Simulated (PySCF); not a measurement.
**Geometry relaxation, with input and output: P₃H₅**

System: P₃H₅ (triphosphine), SMILES PPP.
Method: PBE0-D3(BJ)/def2-SVP geometry optimisation, gas phase (PySCF 2.14.0).

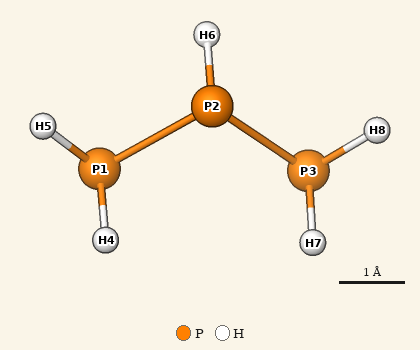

Fig. 1: The starting structure (ball-and-stick view, seen on its broad side; atoms are numbered from 1 in the order of the input). Bond lengths as drawn: H–P 1.39 to 1.40 Å and P–P 2.17 Å.

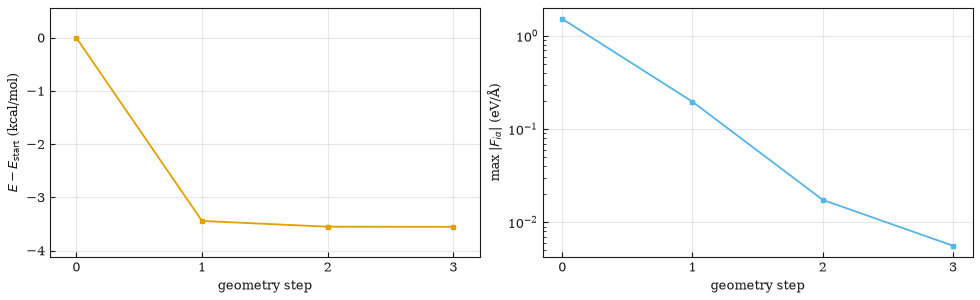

Fig. 2: Progress of the relaxation, step by step (steps are counted from 0).

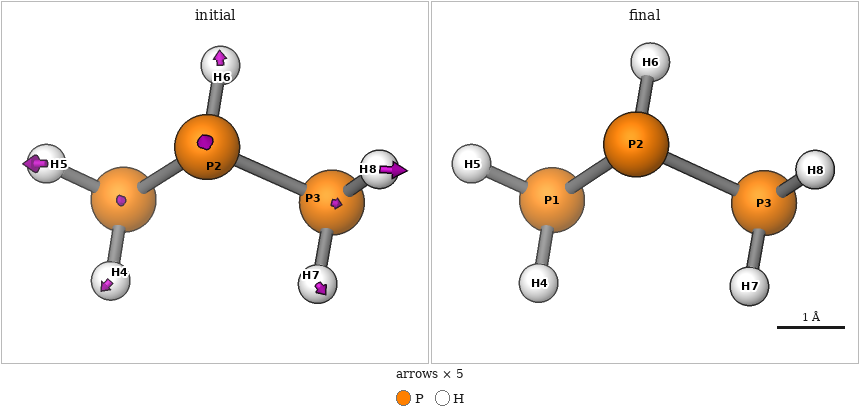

Fig. 3: Before (left) and after (right) the relaxation, at one scale (ball-and-stick view, seen at a tilt). The pink arrows give the displacements, magnified 5 times. The energy falls by 3.55 kcal/mol in 3 geometry steps. Largest force component: 1.5 eV/Å at the start, 0.0056 eV/Å at the end. H8 moves most after the best rigid fit: 0.088 Å. By element the largest moves are H 0.088 Å, P 0.068 Å. Among the contacts that change: P1–P2 2.168 → 2.247 Å, P1–H5 1.393 → 1.431 Å, P1–H4 1.396 → 1.431 Å. Among the angles that change: P1–P2–P3 97.1° → 94.7°. (Atoms are counted from 1 in the order of the input.)

The input and output of the run follow.

## Input file
```
{"job": {"xc": "PBE0", "basis": "def2-SVP", "d3": "d3bj", "grid": 1, "kind": "geom"}, "charge": 0, "multiplicity": 1}
P      1.652442     0.164512    -0.507630
P     -0.004454    -0.463595     0.742338
P     -1.580872    -0.101360    -0.701537
H      1.514429     1.508222    -0.154261
H      2.587748    -0.058661     0.500035
H      0.125198    -1.812037     0.394505
H     -1.693402     1.247665    -0.361175
H     -2.582974    -0.465923     0.194074
```

The first line tells a small driver script what to run in PySCF; the rest is the geometry in Å.

Launch command:
```bash
OMP_NUM_THREADS=1 python <driver script> task.json out
```

## What the program printed
```
step   0  E = -1026.34249059  max force = 0.029657
step   1  E = -1026.34797807  max force = 0.003825
step   2  E = -1026.34815071  max force = 0.000339
step   3  E = -1026.34815435  max force = 0.000110
optimisation converged
```

## Trajectory as extended XYZ (Å, eV, eV/Å), 4 frames, from step=0 to step=3
```
8
Properties=species:S:1:pos:R:3:forces:R:3 step=0 energy=-27928.20170
P     1.6524    0.1645   -0.5076    0.2950  -0.2949  -1.3602
P    -0.0044   -0.4636    0.7423   -0.1016   0.1923   1.5250
P    -1.5809   -0.1014   -0.7015   -0.0892  -0.3399  -1.3936
H     1.5144    1.5082   -0.1543   -0.0677   0.7589   0.1662
H     2.5878   -0.0587    0.5000    0.6208  -0.1402   0.5806
H     0.1252   -1.8120    0.3945    0.0752  -0.7106  -0.1927
H    -1.6934    1.2477   -0.3612   -0.0737   0.7689   0.1615
H    -2.5830   -0.4659    0.1941   -0.6588  -0.2347   0.5131
8
Properties=species:S:1:pos:R:3:forces:R:3 step=1 energy=-27928.35102
P     1.6882    0.1649   -0.5238    0.1510   0.1551   0.0917
P    -0.0053   -0.4794    0.7925    0.0131  -0.1967   0.1130
P    -1.6165   -0.1082   -0.7190   -0.1880   0.1282   0.0687
H     1.5516    1.5509   -0.1616    0.0062  -0.1559  -0.0385
H     2.6747   -0.0578    0.5011   -0.1212   0.0226  -0.1267
H     0.1317   -1.8615    0.4092   -0.0154   0.1623   0.0382
H    -1.7387    1.2824   -0.3694    0.0225  -0.1560  -0.0353
H    -2.6686   -0.4812    0.1905    0.1318   0.0405  -0.1111
8
Properties=species:S:1:pos:R:3:forces:R:3 step=2 energy=-27928.35572
P     1.6822    0.1676   -0.5263    0.0098   0.0076   0.0141
P    -0.0047   -0.4816    0.8076    0.0027  -0.0060   0.0112
P    -1.6122   -0.1088   -0.7178   -0.0166   0.0045   0.0122
H     1.5432    1.5460   -0.1654   -0.0034  -0.0105  -0.0023
H     2.6718   -0.0518    0.4852   -0.0042   0.0038  -0.0174
H     0.1329   -1.8553    0.4245    0.0002   0.0074  -0.0006
H    -1.7322    1.2745   -0.3694    0.0043  -0.0105  -0.0019
H    -2.6637   -0.4803    0.1804    0.0073   0.0037  -0.0153
8
Properties=species:S:1:pos:R:3:forces:R:3 step=3 energy=-27928.35582
P     1.6789    0.1700   -0.5280   -0.0056  -0.0010   0.0005
P    -0.0031   -0.4829    0.8113    0.0020   0.0010  -0.0006
P    -1.6109   -0.1114   -0.7150    0.0024  -0.0021   0.0012
H     1.5367    1.5473   -0.1669   -0.0017   0.0015   0.0001
H     2.6739   -0.0462    0.4776    0.0046   0.0012  -0.0008
H     0.1363   -1.8557    0.4271    0.0011  -0.0019  -0.0009
H    -1.7300    1.2715   -0.3670    0.0001   0.0018  -0.0002
H    -2.6644   -0.4822    0.1798   -0.0030  -0.0005   0.0007
```

## Results in brief

```tsv
quantity	value
outcome	converged
total energy	−1026.348154 hartree
dipole moment	0.81 D
point group	Cs
hardware	1 CPU thread, shared host
wall time	7.6 s
peak memory	0.35 GiB
```

Hardware: one thread of Arm Neoverse V1. The machine was shared with other jobs.
